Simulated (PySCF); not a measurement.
C4H7N: NMR shielding calculation

- system: C4H7N
- method: GIAO PBE0/pcSseg-1 NMR shielding, non-relativistic, gas phase (PySCF 2.14.0)

The geometry comes from this level: GFN2-xTB. Figures and captions count atoms from 1; the log counts them from 0 in places.

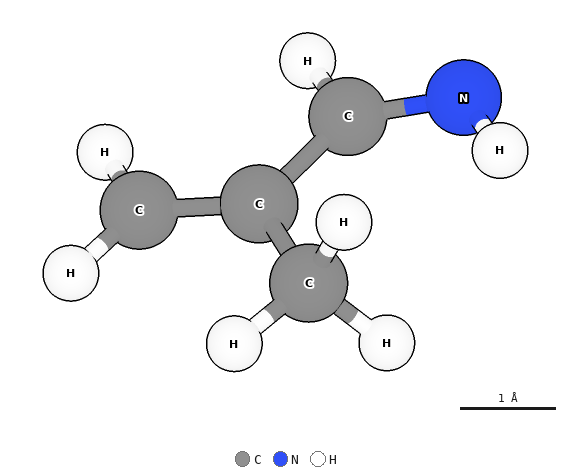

Figure 1. The structure (ball-and-stick view, seen at a tilt).

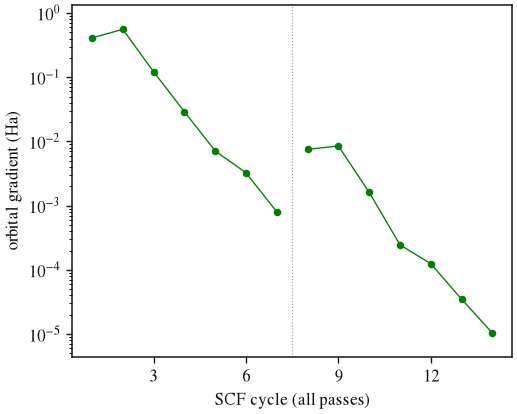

Figure 2. Convergence of the self-consistent field: orbital gradient against the SCF cycle. The dotted line marks the change from a coarse to the final integration grid. The first 7 cycles use a coarse grid, the final grid takes over at cycle 8, and the field converges after 14 cycles in all.

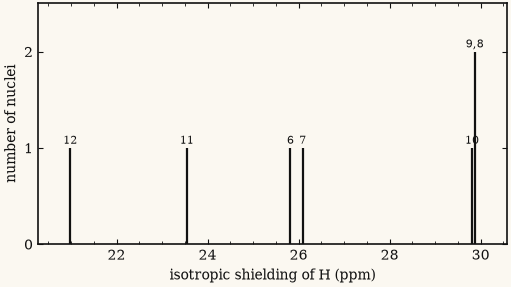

Figure 3. Isotropic shieldings of the hydrogen nuclei in this fixed geometry, labelled by atom number; shielding grows to the right, so chemical shift grows to the left. The least shielded is H12 (21.0 ppm), the most shielded H8 (29.9 ppm).

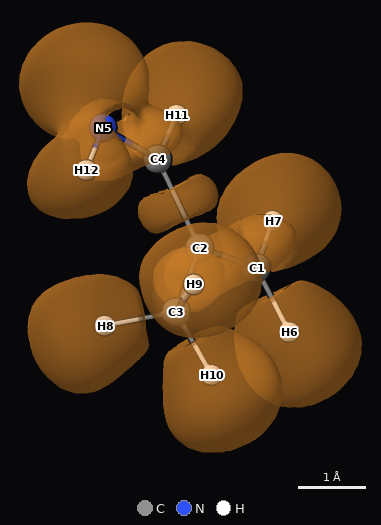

Figure 4. Isosurface of the electron localisation function at 0.75 (orange), seen at an oblique angle. Core shells and regions of very low density are left out. Along the contacts the grid gives the following. C–N (1.26 Å): the ELF peaks at about 0.90 between the atoms; a multiple bond by its length, whose ELF region spreads away from the axis. C–C (1.33 Å): the ELF peaks at about 0.95 between the atoms (a multiple bond by its length, whose ELF region spreads away from the axis).

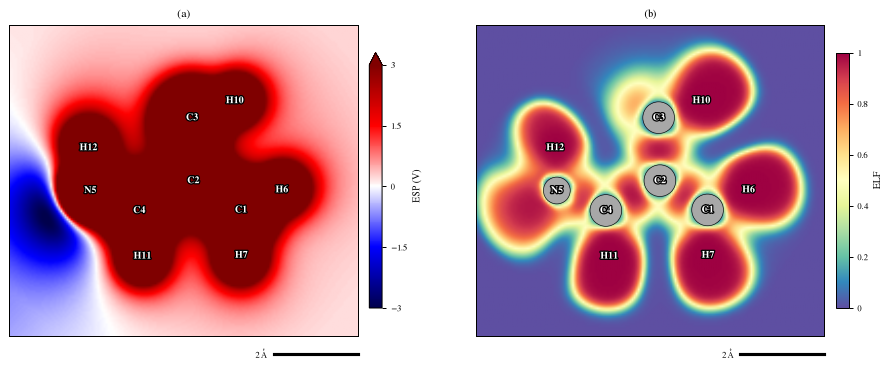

Figure 5. (a) electrostatic potential; (b) electron localisation function on the plane of atoms C2, C4 and N5. Grey discs, where drawn, cover atomic cores. C–N (1.26 Å): the ELF peaks at about 0.90 between the atoms (a double or triple bond). C–C (1.33 Å): the ELF peaks at about 0.95 between the atoms (a multiple bond by its length, whose ELF region spreads away from the axis). N–H (1.02 Å): the ELF climbs to about 1 towards the hydrogen, as it does in any bond to H (a covalent bond by its length).

The input that produced these results follows, with the program's output.

**Input file**
```
{"job": {"kind": "nmr", "xc": "PBE0", "basis": "pcSseg-1"}, "charge": 0, "multiplicity": 1}
C     -0.245796     1.618938    -0.334701
C     -0.021967     0.332462    -0.074871
C     -1.106305    -0.605624     0.363131
C      1.335107    -0.210308    -0.218287
N      1.740934    -1.387107    -0.027641
H     -1.226062     2.057349    -0.246813
H      0.547331     2.278303    -0.645984
H     -0.870758    -1.025157     1.341561
H     -1.204576    -1.429498    -0.344270
H     -2.059418    -0.088293     0.428140
H      2.089911     0.506041    -0.534512
H      1.022797    -2.047791     0.268219
```

The first line tells a small driver script what to run in PySCF; the rest is the geometry in Å.

Run as:
```bash
OMP_NUM_THREADS=1 python <driver script> task.json out
```

**The program's output**
```
coarse grid: 9752 points
cycle   1  E = -210.9971675522  dE =  5.396e-01  |g| = 4.089e-01  |ddm| = 3.067e+00
cycle   2  E = -210.9697581321  dE =  2.741e-02  |g| = 5.574e-01  |ddm| = 1.012e+00
cycle   3  E = -211.0360398294  dE = -6.628e-02  |g| = 1.213e-01  |ddm| = 6.132e-01
cycle   4  E = -211.0394379548  dE = -3.398e-03  |g| = 2.902e-02  |ddm| = 1.308e-01
cycle   5  E = -211.0396397299  dE = -2.018e-04  |g| = 7.112e-03  |ddm| = 4.164e-02
cycle   6  E = -211.0396504949  dE = -1.077e-05  |g| = 3.249e-03  |ddm| = 9.153e-03
cycle   7  E = -211.0396530315  dE = -2.537e-06  |g| = 7.993e-04  |ddm| = 3.279e-03
final grid: 93432 points
cycle   8  E = -211.0682875699  dE = -3.387e-05  |g| = 7.547e-03  |ddm| = 3.392e-02
cycle   9  E = -211.0682842766  dE =  3.293e-06  |g| = 8.481e-03  |ddm| = 1.531e-02
cycle  10  E = -211.0683016746  dE = -1.740e-05  |g| = 1.616e-03  |ddm| = 8.371e-03
cycle  11  E = -211.0683023378  dE = -6.632e-07  |g| = 2.455e-04  |ddm| = 1.559e-03
cycle  12  E = -211.0683023494  dE = -1.156e-08  |g| = 1.249e-04  |ddm| = 3.795e-04
cycle  13  E = -211.0683023527  dE = -3.361e-09  |g| = 3.498e-05  |ddm| = 1.278e-04
cycle  14  E = -211.0683023530  dE = -2.423e-10  |g| = 1.040e-05  |ddm| = 3.258e-05
converged SCF energy = -211.0683023530

GIAO shielding tensors (ppm)
atom      isotropic    diamagn.    paramagn.     s11        s22        s33       span
  0 C       55.524     253.806    -198.282    -50.438     66.082    150.930    201.368
  1 C       38.539     263.384    -224.846    -73.664     33.129    156.151    229.815
  2 C      168.767     247.402     -78.635    157.303    164.419    184.580     27.276
  3 C       13.054     248.939    -235.885    -95.769     23.597    111.333    207.102
  4 N      -82.243     325.186    -407.429   -404.440    -97.901    255.611    660.051
  5 H       25.821      31.261      -5.440     22.975     24.958     29.531      6.556
  6 H       26.091      31.340      -5.250     23.141     25.526     29.605      6.465
  7 H       29.876      30.498      -0.623     26.251     27.892     35.484      9.234
  8 H       29.863      30.517      -0.654     26.212     27.927     35.450      9.238
  9 H       29.810      30.515      -0.705     25.927     28.999     34.505      8.578
 10 H       23.546      30.215      -6.669     21.587     22.308     26.743      5.156
 11 H       20.984      35.354     -14.370     11.052     24.045     27.856     16.804
```

**Summary**

| quantity | value |
| --- | --- |
| outcome | converged |
| total energy | −211.068302 hartree |
| HOMO | −7.46 eV |
| LUMO | −1.18 eV |
| dipole moment | 2.62 D |
| isotropic shielding, C | 13.1 to 168.8 ppm |
| isotropic shielding, N | −82.2 ppm |
| isotropic shielding, H | 21.0 to 29.9 ppm |
| hardware | 1 CPU thread, shared host |
| wall time | 12 s |
| peak memory | 0.55 GiB |

Hardware used: one thread of Arm Neoverse V1. The machine was shared with other jobs.
